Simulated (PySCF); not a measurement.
## Electronic structure of CH11NSSi3 in real space

Input

```
{"job": {"kind": "nmr", "xc": "PBE0", "basis": "pcSseg-1"}, "charge": 0, "multiplicity": 1}
C      1.889581    -0.202514    -1.390412
Si     0.764917    -0.929732    -0.056248
S      1.954848    -1.098807     1.734609
N     -0.627813     0.060674     0.277362
Si    -0.423667     1.719982     0.802923
Si    -2.205024    -0.464558    -0.255804
H      1.402669    -0.222007    -2.360208
H      2.147366     0.828695    -1.165228
H      2.813921    -0.766148    -1.467380
H      0.296779    -2.275757    -0.376922
H      0.941893    -1.253586     2.570219
H     -1.465371     1.977267     1.795681
H     -0.561076     2.613204    -0.351573
H      0.904688     1.846255     1.393761
H     -2.295272    -1.899765     0.004614
H     -2.352778    -0.195709    -1.689376
H     -3.192660     0.274536     0.524070
```

Command:

```sh
OMP_NUM_THREADS=1 python probes_run.py task.json out
```

Geometry: GFN2-xTB.

The calculation used PBE0/pcSseg-1, SCF density, gas phase, non-relativistic in PySCF 2.14.0.

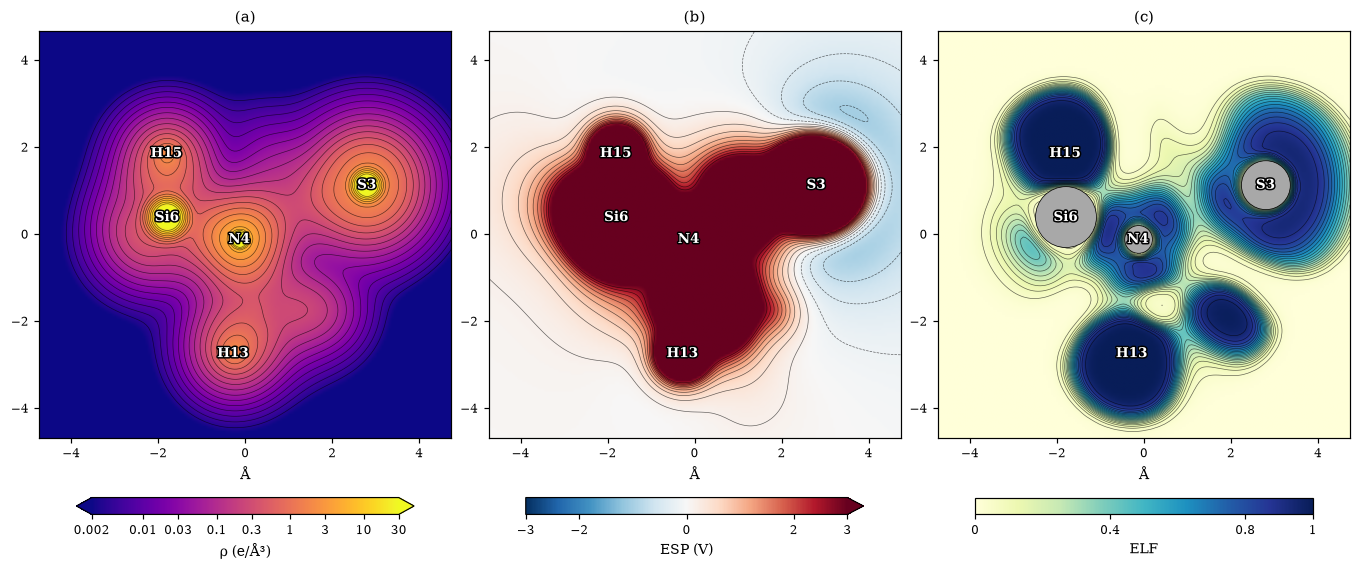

Figure 1. (a) electron density; (b) molecular electrostatic potential; (c) ELF on the plane of atoms N4, Si6 and H15. Grey discs cover the atomic cores in the ELF map.

Describe what can be read from this map.

Answer. Atoms in the plane: S, N, Si and H.
Si–N (1.75 Å): ρ at the midpoint is about 1 e/Å³; the ELF peaks at about 0.90 between the atoms; a polar covalent bond.
Si–H (1.46 Å): ρ at the midpoint is about 0.81 e/Å³; the ELF climbs to about 1 towards the hydrogen, as it does in any bond to H.
The ELF also peaks beside S3, away from the bonds: lone-pair regions.
In this plane, outside the dense part of the molecule, the potential is most negative (−1.0 V) near S3.

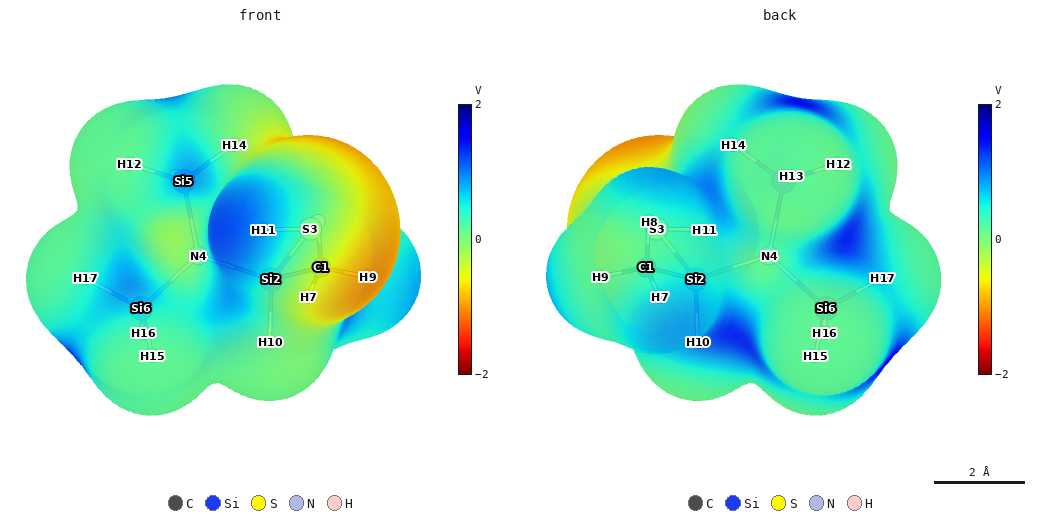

Figure 2. The electrostatic potential painted on the density surface at 0.002 e/bohr³, seen from the front and from behind; red is negative and blue positive.

Which sites attract a positive test charge, and which a negative one?

Answer. A positive charge is drawn to the negative regions and a negative charge to the positive ones. The most negative region (about −1.0 V) lies over S3, the most positive (about +1.5 V) over Si5 and Si6.

What dipole moment does the calculation give?

Answer. Its dipole moment is 1.62 D.

Time and hardware: the PBE0/pcSseg-1 NMR shielding run behind this (17 atoms in its input) took 1.8 min on one thread of Intel Xeon at 2.5 GHz, with a peak memory of 0.89 GiB. The host was shared with other jobs.
